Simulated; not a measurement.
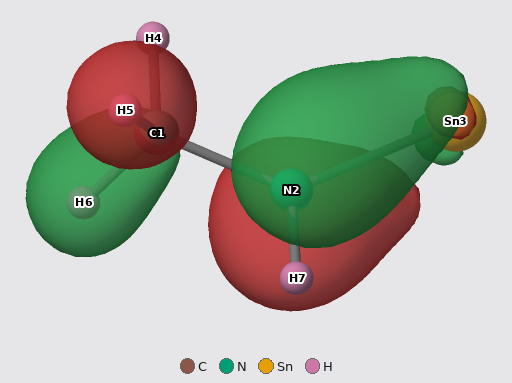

Figure. CH4NSn (SMILES C[NH+]=[Sn]) (charge +1). The HOMO at ±0.15 Å⁻³ᐟ² (green and red are the two phases), seen at a tilt.

Geometry: PBE0-D3(BJ)/def2-SVP; core potentials replace the inner electrons of Sn.

Theory: isolated molecule in a Gaussian basis; Kohn-Sham density functional theory, functional PBE0.

```xyz
7

C    -0.3905   -1.0407    0.2046
N     0.7849   -0.2303   -0.0889
Sn    1.2879    0.6621   -1.7955
H    -1.0421   -1.1296   -0.6772
H    -0.9818   -0.5905    1.0178
H    -0.0969   -2.0571    0.5117
H     1.4033   -0.1366    0.7208
```

Where does this orbital lie, and at what energy?

Its weight (Hirshfeld) is mainly on N2 (about 50 %), Sn3 (about 20 %), C1 (about 15 %), H5 (about 5 %) and H6 (about 5 %). Its energy is −12.38 eV.

Time and hardware: the run behind this (7 atoms in its input) took 12 s (wall time) on one thread of Intel Xeon at 2.5 GHz (Skylake/Cascade Lake). The host was shared, so the time is rough. The program was a development build.
